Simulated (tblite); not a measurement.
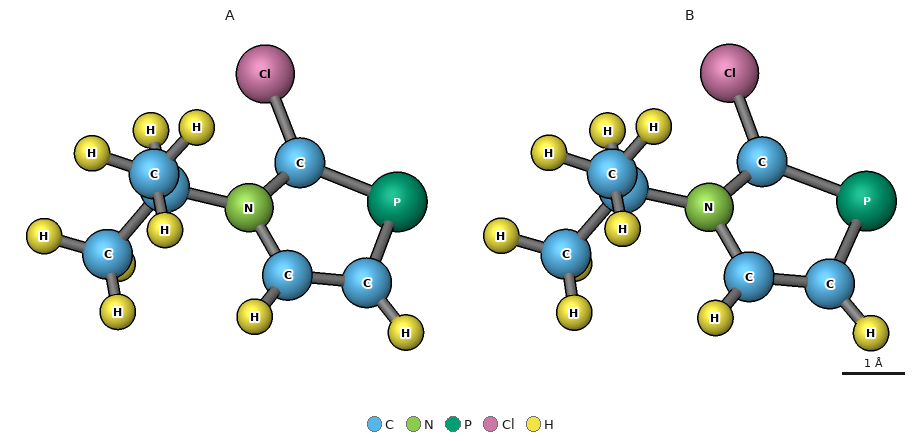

Two geometries of C6H9ClNP, drawn at one scale. One is the start of a relaxation, the other its converged end. Style: ball-and-stick. Shown from a free direction.

The calculation used GFN2-xTB geometry optimisation, gas phase in tblite. 

Which of the two is the end point?

Answer. Structure A is the relaxed one. The atom that moves furthest after the best rigid fit is the P atom (0.16 Å). By element the largest moves are P 0.16 Å, H 0.09 Å, Cl 0.08 Å, C 0.05 Å, N 0.02 Å. Some distances before and after: C–P 1.837 → 1.726 Å, C–P 1.846 → 1.757 Å, C–N 1.407 → 1.358 Å, C–N 1.387 → 1.357 Å. Bond angles that change, for instance: P–C–H 119.2° → 123.8°, C–P–C 83.0° → 87.3°, C–C–P 115.7° → 112.3°. The energy falls by 0.468 eV in 30 geometry steps.
